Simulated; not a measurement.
**AlH$_{2}$N···H$_{2}$O: density, localisation and related maps**

```xyz
7

Al   -1.0954   -0.7374    0.7750
H     1.5218    0.0764    1.1524
O     1.6724    0.1734    0.1913
H     2.1787   -0.6054   -0.0401
N    -1.5519   -0.1122   -0.8398
H    -2.4699   -0.1050   -1.2670
H    -0.8952    0.3583   -1.4542
```

Not at a stationary point (largest force 1.1 eV/Å).

All numbers below come from an electronic-structure code, RKS BHLYP-D4/def2-SVP.

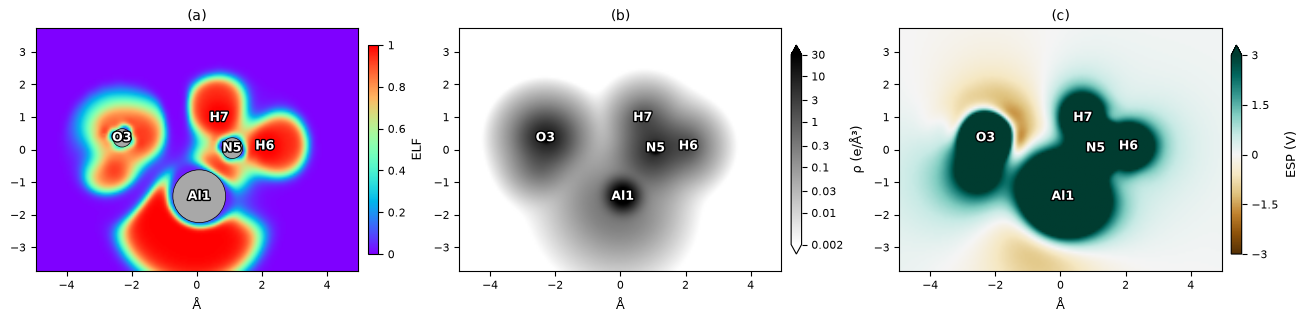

Figure 1. (a) electron localisation function; (b) total electron density; (c) electrostatic potential on the plane of atoms Al1, N5 and H6. Grey discs cover the atomic cores in the ELF map.

**What do the fields say about this system?**

- Atoms in the plane: Al, O, N and H.
- Al1···O3 (2.97 Å): the density falls to about 0.08 e/Å³ on the way; the ELF is about 0.10 at the midpoint.
- Al–N (1.79 Å): the density is about 0.81 e/Å³ at the midpoint; the ELF peaks at about 0.90 in the valence shell of N, 0.7 Å from its nucleus, and is about 0.60 at the midpoint.
- N–H (1.01 Å): ρ at the midpoint is about 2.7 e/Å³; the ELF climbs to about 1 towards the hydrogen, as it does in any bond to H (an ordinary covalent bond to hydrogen).
- The ELF also peaks beside Al1, away from the bonds: lone-pair regions.
- Outside the dense part of the complex the potential is most negative (−1.6 V) near O3.

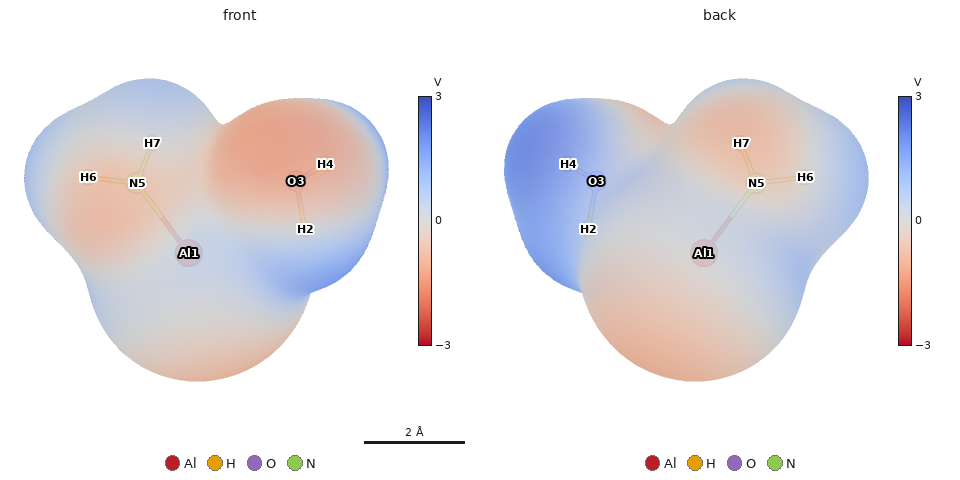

Figure 2. The electrostatic potential painted on the density surface at 0.001 e/bohr³, seen from the front and from behind; the colour scale runs from red (negative) to blue (positive).

**Describe the electrostatic potential map.**

The most negative region (about −1.3 V) lies over O3, the most positive (about +2.0 V) over H4. O3 is a likely acceptor of a hydrogen bond.

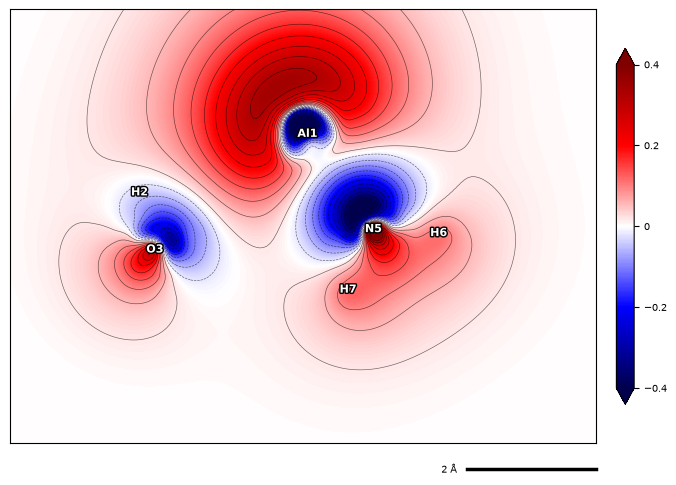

Figure 3. The HOMO on the plane of atoms Al1, N5 and H7 (values in Å⁻³ᐟ²; the overall sign is arbitrary).

**Where does this orbital lie, and at what energy?**

It lies mainly on Al1 (about 85 %) and N5 (about 10 %). Its energy is −6.58 eV.

The BHLYP-D4/def2-SVP relaxation behind this (7 atoms in its input) took 39 s on one thread of Arm Neoverse V1, with a peak memory of 0.13 GiB. The command was `dft run input.yaml --threads 1 --pin off --max-ram 2048MiB --backend cpu --events-out ev --progress --plain --runs-dir out`. The host was shared, and the program was a development build.
